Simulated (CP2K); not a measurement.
# C2H4AlBClF (SMILES C[C]1(Cl)[AlH][B]1F): MNDO

What is the vertical ionisation energy of C2H4AlBClF at MNDO? 

The results are computed with CP2K 2026.2.

3 further runs of the same task are left out: 3 set aside as unsound or not needed.

## 1. The structure to begin with

The species is C2H4AlBClF (10 atoms), meant as a singlet with charge 0. SMILES: `C[C]1(Cl)[AlH][B]1F`. Geometry: a rough force-field guess.

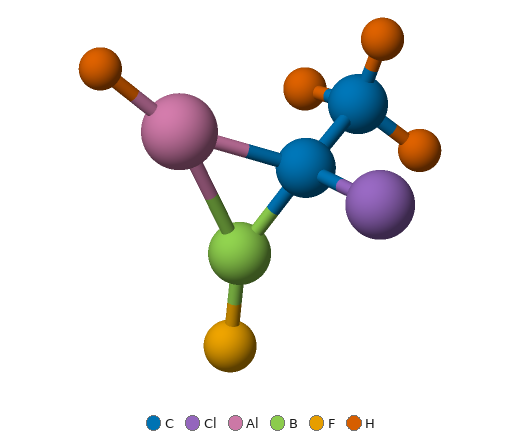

Viewed from a chosen angle; carbon blue, chlorine purple, aluminium pink, boron green, fluorine amber, hydrogen orange.

## 2. The energy at MNDO

run.inp

```
&GLOBAL
  PROJECT run
  RUN_TYPE ENERGY
  PRINT_LEVEL MEDIUM
&END GLOBAL

&FORCE_EVAL
  METHOD QUICKSTEP
  &DFT
    CHARGE 0
    MULTIPLICITY 1
    ! Quickstep
    &QS
      METHOD MNDO
      EPS_DEFAULT 1.0E-10
      &SE
        &COULOMB
          CUTOFF [angstrom] 50
          RC_RANGE [angstrom] 0
        &END COULOMB
        &EXCHANGE
          CUTOFF [angstrom] 50
          RC_RANGE [angstrom] 0
        &END EXCHANGE
      &END SE
    &END QS
    &POISSON
      PERIODIC NONE
      POISSON_SOLVER ANALYTIC
    &END POISSON
    &SCF
      SCF_GUESS ATOMIC
      EPS_SCF 1.0E-07
      MAX_SCF 100
      ADDED_MOS 8
      &DIAGONALIZATION
        ALGORITHM STANDARD
      &END DIAGONALIZATION
      &MIXING
        METHOD DIRECT_P_MIXING
        ALPHA 0.4
      &END MIXING
    &END SCF
    ! extra output
    &PRINT
      &MOMENTS
        PERIODIC F
        REFERENCE COM
        MAX_MOMENT 1
      &END MOMENTS
      &MO ON
        ENERGIES T
        OCCUPATION_NUMBERS T
        NDIGITS 6
        &EACH
          QS_SCF 0
        &END EACH
        ADD_LAST NUMERIC
      &END MO
      &HIRSHFELD OFF
      &END HIRSHFELD
    &END PRINT
  &END DFT
  &SUBSYS
    &CELL
      ABC [angstrom] 19.9 20 20.2
      PERIODIC NONE
    &END CELL
    &COORD
      C     -0.242200    -1.304700     0.311100
      C      0.257000     0.158700     0.356200
      Cl     1.186200     0.532900     1.796900
      Al     0.985700     0.927000    -1.235700
      B     -0.809300     1.304800    -0.014900
      F     -2.015000     2.066400     0.303500
      H      0.578100    -1.981200     0.292600
      H     -0.873100    -1.407600    -0.615100
      H     -0.911700    -1.437600     1.238300
      H      1.927400     1.090100    -2.430200
    &END COORD
    &TOPOLOGY
      &CENTER_COORDINATES
      &END CENTER_COORDINATES
    &END TOPOLOGY
  &END SUBSYS
&END FORCE_EVAL
```

The run is started by

```bash
$ OMP_NUM_THREADS=1 cp2k.psmp -i run.inp > run.out 2>&1
```

Standard output, cut to the lines that bear on the results:

```text
CP2K| version string:                                       CP2K version 2026.2
[...]
 GLOBAL| Method name                                                        CP2K
[...]
 GLOBAL| Run type                                                         ENERGY
[...]
                             - Atoms:                                         10
[...]
                             - Spherical basis functions:                     28
[...]
 Number of electrons:                                                         32
[...]
     1 P_Mix/Diag. 0.40E+00    0.0     0.89639270       -39.7706684992 -3.98E+01
[...]
    30 DIIS/Diag.  0.42E-07    0.0     0.00000008       -46.3983323450 -1.28E-13
  *** SCF run converged in    30 steps ***
  Core-core repulsion energy [eV]:                           2199.10075311835590
  Core Hamiltonian energy [eV]:                             -2053.84387974103174
  Two-electron integral energy [eV]:                        -2815.63941024388350
  Electronic energy [eV]:                                   -3461.66358486297395
  Total energy [eV]:                                        -1262.56283174461760
  Atomic reference energy [eV]:                              1262.49398789138627
  Heat of formation [kcal/mol]:                                -1.58757709615849
[...]
 SE_DIPOLE| Moment [Debye]         -2.17673070       1.65209933       2.67605345
 SE_DIPOLE| Derivative [a.u.]       0.00000000       0.00000000       0.00000000
 ENERGY| Total FORCE_EVAL ( QS ) energy [hartree]            -46.398332345027590
[...]
```

It took 0.28 s on 1 thread of Arm Neoverse V1, shared host.

## 3. The doublet cation

run.inp, as its differences from that of step 2:

```diff
@@ -1,13 +1,7 @@
-&GLOBAL
-  PROJECT run
-  RUN_TYPE ENERGY
-  PRINT_LEVEL MEDIUM
-&END GLOBAL
-
 &FORCE_EVAL
-  METHOD QUICKSTEP
+  METHOD Quickstep
   &DFT
-    CHARGE 0
-    MULTIPLICITY 1
-    ! Quickstep
+    CHARGE 1
+    MULTIPLICITY 2
+    UKS T
     &QS
@@ -33,4 +27,3 @@
       EPS_SCF 1.0E-07
-      MAX_SCF 100
-      ADDED_MOS 8
+      MAX_SCF 150
       &DIAGONALIZATION
@@ -43,3 +36,2 @@
     &END SCF
-    ! extra output
     &PRINT
@@ -65,3 +57,3 @@
     &CELL
-      ABC [angstrom] 19.9 20 20.2
+      ABC 19.9 20 20.2
       PERIODIC NONE
@@ -86 +78,7 @@
 &END FORCE_EVAL
+
+&GLOBAL
+  PROJECT run
+  RUN_TYPE ENERGY
+  PRINT_LEVEL MEDIUM
+&END GLOBAL
```

The run is started by

```bash
$ OMP_NUM_THREADS=1 cp2k.psmp -i run.inp -o run.out
```

Standard output, cut to the lines that bear on the results:

```text
CP2K| version string:                                       CP2K version 2026.2
[...]
 GLOBAL| Method name                                                        CP2K
[...]
 GLOBAL| Run type                                                         ENERGY
[...]
                             - Atoms:                                         10
[...]
                             - Spherical basis functions:                     28
[...]
 Number of electrons:                                                         16
[...]
     1 P_Mix/Diag. 0.40E+00    0.0     0.50609446       -39.3103096022 -3.93E+01
[...]
    23 DIIS/Diag.  0.90E-07    0.0     0.00000009       -46.1246563498 -2.01E-12
  *** SCF run converged in    23 steps ***
  Core-core repulsion energy [eV]:                           2199.10075311835590
  Core Hamiltonian energy [eV]:                             -2021.02272295640751
  Two-electron integral energy [eV]:                        -2866.38751869515363
  Electronic energy [eV]:                                   -3454.21648230398432
  Total energy [eV]:                                        -1255.11572918562820
  Atomic reference energy [eV]:                              1262.49398789138627
  Heat of formation [kcal/mol]:                               170.14670128094804
[...]
 SE_DIPOLE| Moment [Debye]         -2.53486257      -0.03162355       6.87236843
 SE_DIPOLE| Derivative [a.u.]       0.00000000       0.00000000       0.00000000
 ENERGY| Total FORCE_EVAL ( QS ) energy [hartree]            -46.124656349780658
[...]
```

Run time: 0.3 s. Hardware: 1 thread of Arm Neoverse V1, shared host.

## 4. Summary of results

Level: MNDO.

| quantity | value |
| --- | --- |
| singlet C2H4AlBClF: total energy | -46.39833 Eh |
| singlet C2H4AlBClF: dipole moment | 3.82 D |
| singlet C2H4AlBClF: HOMO energy | -8.03 eV |
| singlet C2H4AlBClF: LUMO energy | -0.92 eV |
| singlet C2H4AlBClF: HOMO–LUMO gap | 7.11 eV |
| singlet C2H4AlBClF: heat of formation | -1.6 kcal/mol |
| doublet cation: total energy | -46.12466 Eh |
| doublet cation: HOMO energy (highest over α and β) | -14.70 eV |
| doublet cation: heat of formation | 170.1 kcal/mol |
| vertical ionisation energy (to the doublet cation) | 7.447 eV |

Removing an electron at fixed nuclei costs 7.45 eV (172 kcal/mol).
